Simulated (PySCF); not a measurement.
**NMR shielding calculation, with input and output: C₅H₈GeS**

- system: C₅H₈GeS
- method: GIAO PBE0/pcSseg-1 NMR shielding, non-relativistic, gas phase (PySCF 2.14.0)

The geometry comes from this level: GFN2-xTB. Figures and captions count atoms from 1; the log counts them from 0 in places.

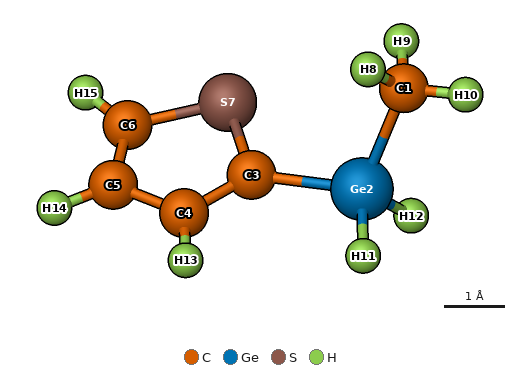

Fig. 1: The input geometry (ball-and-stick view, seen at a tilt; atoms are numbered from 1 in the order of the input). Sticks mark near contacts. Bond lengths as drawn: C–C 1.36 to 1.41 Å, C–Ge 1.94 to 1.97 Å, C–H 1.07 to 1.09 Å, C–S 1.72 to 1.73 Å and Ge–H 1.50 Å.

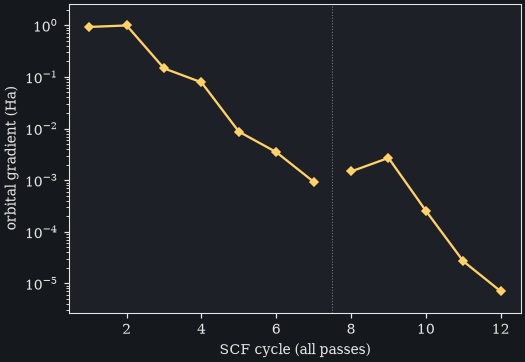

Fig. 2: Convergence of the self-consistent field: orbital gradient against the SCF cycle. The dotted line marks the change from a coarse to the final integration grid. The first 7 cycles use a coarse grid, the final grid takes over at cycle 8, and the field converges after 12 cycles in all.

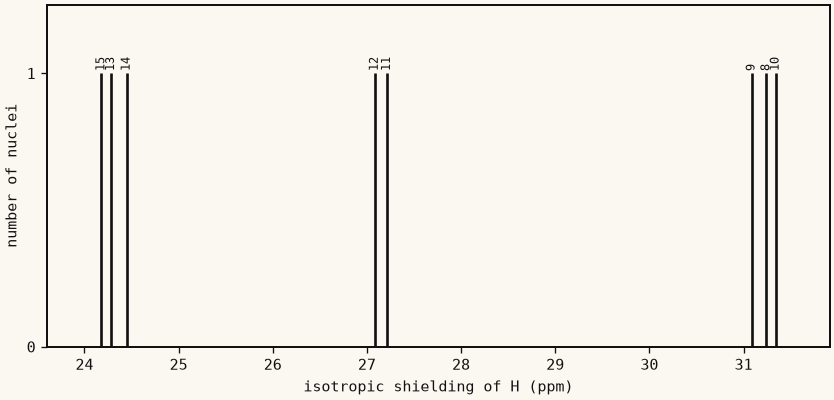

Fig. 3: Isotropic shieldings of the hydrogen nuclei in this fixed geometry, labelled by atom number; shielding grows to the right, so chemical shift grows to the left. The least shielded is H15 (24.2 ppm), the most shielded H10 (31.3 ppm).

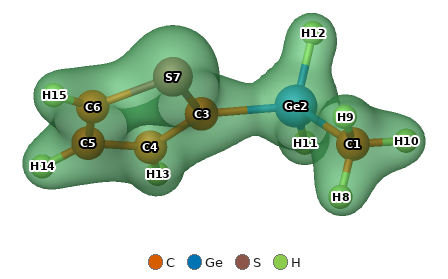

Fig. 4: Isosurface of the electron density at 0.5 e/Å³ (green), seen from the side. At this value the surface is in one piece. On the grid the lowest density along these lines, outside the cores, is 2.2 e/Å³ (C–C, 1.36 Å), 1.5 e/Å³ (C–S, 1.72 Å), 0.87 e/Å³ (C–Ge, 1.94 Å) and 1.9 e/Å³ (C–H, 1.07 Å).

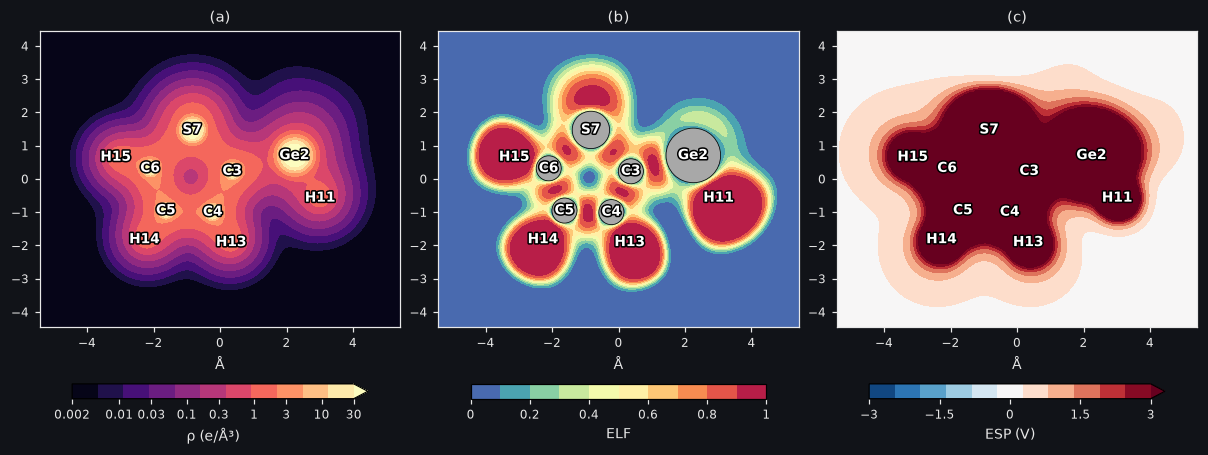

Fig. 5: (a) electron density; (b) electron localisation function; (c) molecular electrostatic potential on the plane of atoms C3, Ge2 and H11. Grey discs, where drawn, cover atomic cores. The section cuts through Ge, C, S and H sites. C–C (1.36 Å): ρ at the midpoint is about 2.2 e/Å³; the ELF peaks at about 0.95 between the atoms (a multiple bond by its length, whose ELF region spreads away from the axis). C–S (1.72 Å): ρ at the midpoint is about 1.5 e/Å³; the ELF peaks at about 0.90 between the atoms (localised, shared-pair bonding). C–Ge (1.94 Å): ρ at the midpoint is about 0.88 e/Å³; the ELF peaks at about 0.95 in the valence shell of C, 0.7 Å from its nucleus, and is about 0.70 at the midpoint. The potential has no marked negative region in this plane.

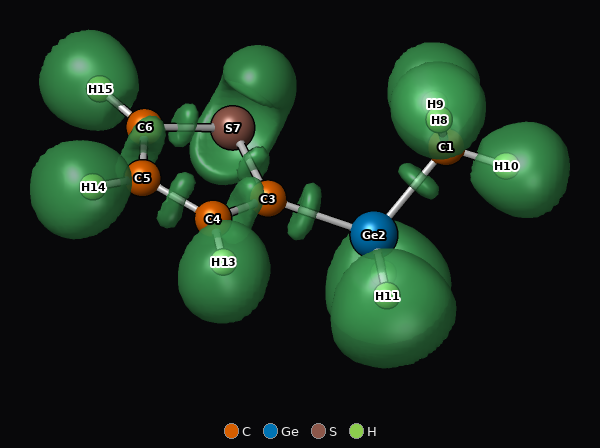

Fig. 6: Isosurface of the ELF at 0.85 (green), seen at an oblique angle. Core shells and regions of very low density are left out. Values along the shortest contacts: C–C (1.36 Å): the ELF peaks at about 0.95 between the atoms (a double or triple bond). C–S (1.72 Å): the ELF peaks at about 0.90 between the atoms (localised, shared-pair bonding).

The input that produced these results follows, with the program's output.

**Input file**
```
{"job": {"kind": "nmr", "xc": "PBE0", "basis": "pcSseg-1"}, "charge": 0, "multiplicity": 1}
C     -2.632481     0.671853    -0.146216
Ge    -1.455094    -0.851519     0.251201
C      0.397576    -0.286974     0.189963
C      1.414053    -0.721552    -0.606442
C      2.631885    -0.041650    -0.389775
C      2.528037     0.909147     0.572393
S      0.942814     0.986995     1.226000
H     -2.407212     1.075102    -1.130413
H     -2.483898     1.461632     0.586379
H     -3.678286     0.379668    -0.126802
H     -1.611760    -1.964723    -0.745694
H     -1.759915    -1.419062     1.609728
H      1.286394    -1.510867    -1.327956
H      3.539192    -0.252054    -0.928164
H      3.284282     1.571994     0.943886
```

The first line tells a small driver script what to run in PySCF; the rest is the geometry in Å.

Run as:
```bash
OMP_NUM_THREADS=1 python <driver script> task.json out
```

**Output**
```
coarse grid: 59408 points
cycle   1  E = -2669.5506869056  dE =  3.549e-01  |g| = 9.265e-01  |ddm| = 3.877e+00
cycle   2  E = -2669.5011402090  dE =  4.955e-02  |g| = 9.897e-01  |ddm| = 1.123e+00
cycle   3  E = -2669.6261641984  dE = -1.250e-01  |g| = 1.460e-01  |ddm| = 8.006e-01
cycle   4  E = -2669.6305598332  dE = -4.396e-03  |g| = 7.831e-02  |ddm| = 2.544e-01
cycle   5  E = -2669.6321298594  dE = -1.570e-03  |g| = 8.683e-03  |ddm| = 8.654e-02
cycle   6  E = -2669.6321473452  dE = -1.749e-05  |g| = 3.486e-03  |ddm| = 1.183e-02
cycle   7  E = -2669.6321499666  dE = -2.621e-06  |g| = 9.288e-04  |ddm| = 3.639e-03
final grid: 123800 points
cycle   8  E = -2669.6321631096  dE =  3.225e-07  |g| = 1.473e-03  |ddm| = 2.530e-03
cycle   9  E = -2669.6321617249  dE =  1.385e-06  |g| = 2.695e-03  |ddm| = 3.665e-03
cycle  10  E = -2669.6321636649  dE = -1.940e-06  |g| = 2.550e-04  |ddm| = 2.531e-03
cycle  11  E = -2669.6321636816  dE = -1.669e-08  |g| = 2.691e-05  |ddm| = 2.636e-04
cycle  12  E = -2669.6321636818  dE = -1.710e-10  |g| = 7.044e-06  |ddm| = 3.468e-05
converged SCF energy = -2669.6321636818

GIAO shielding tensors (ppm)
atom      isotropic    diamagn.    paramagn.     s11        s22        s33       span
  0 C      189.669     250.219     -60.550    182.140    188.865    198.002     15.862
  1 Ge    1483.661    2754.043   -1270.381   1404.986   1483.198   1562.799    157.813
  2 C       43.623     265.216    -221.594    -32.313     14.048    149.132    181.445
  3 C       47.689     250.774    -203.085    -39.876     42.276    140.667    180.543
  4 C       55.934     254.236    -198.302    -26.230     42.462    151.569    177.798
  5 C       46.186     263.236    -217.050    -44.855     40.171    143.243    188.098
  6 S      250.268    1058.450    -808.182     82.199    277.038    391.567    309.368
  7 H       31.241      30.409       0.832     26.329     28.813     38.580     12.251
  8 H       31.085      30.180       0.905     25.204     29.694     38.358     13.154
  9 H       31.340      27.462       3.878     25.857     27.424     40.739     14.883
 10 H       27.212      29.438      -2.226     19.905     22.748     38.983     19.078
 11 H       27.083      28.787      -1.705     20.439     22.121     38.687     18.248
 12 H       24.281      32.444      -8.163     20.255     23.660     28.928      8.672
 13 H       24.447      30.339      -5.892     21.222     24.811     27.308      6.086
 14 H       24.179      31.125      -6.946     21.300     23.637     27.599      6.299
```

**Key numbers**

| quantity | value |
| --- | --- |
| outcome | converged |
| total energy | −2669.632164 hartree |
| HOMO | −6.88 eV |
| LUMO | −0.58 eV |
| dipole moment | 0.61 D |
| isotropic shielding, C | 43.6 to 189.7 ppm |
| isotropic shielding, Ge | 1483.7 ppm |
| isotropic shielding, S | 250.3 ppm |
| isotropic shielding, H | 24.2 to 31.3 ppm |
| hardware | 1 CPU thread, shared host |
| wall time | 37 s |
| peak memory | 0.94 GiB |

Spin–orbit coupling is left out, which matters for the heavy atoms.

Hardware: one thread of Arm Neoverse V1. The machine was shared with other jobs.
